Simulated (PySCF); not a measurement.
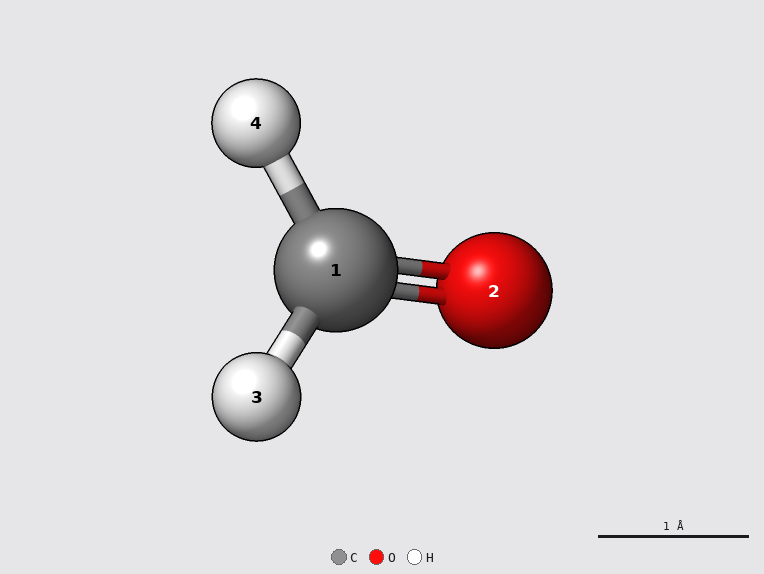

The view is orthographic, and the bar gives the scale. Computed geometry: PBE0-D3(BJ)/def2-SVP optimisation. No frequency run is at hand to confirm it as a minimum.

Reconstruct the coordinates (Å) as seen: x to the right, y up, z towards the viewer, origin at the mean of the atomic positions.

```xyz
4
CH2O
C    0.00   0.00   0.00
O    1.06  -0.14  -0.54
H   -0.53  -0.85   0.50
H   -0.53   0.98   0.04
```

Time and hardware: the PBE0-D3(BJ)/def2-SVP geometry optimisation behind this (4 atoms in its input) needed 2.6 s (wall time) on one thread of Intel Xeon Platinum 8375C, with a peak memory of 0.24 GiB. The host was shared with other jobs.
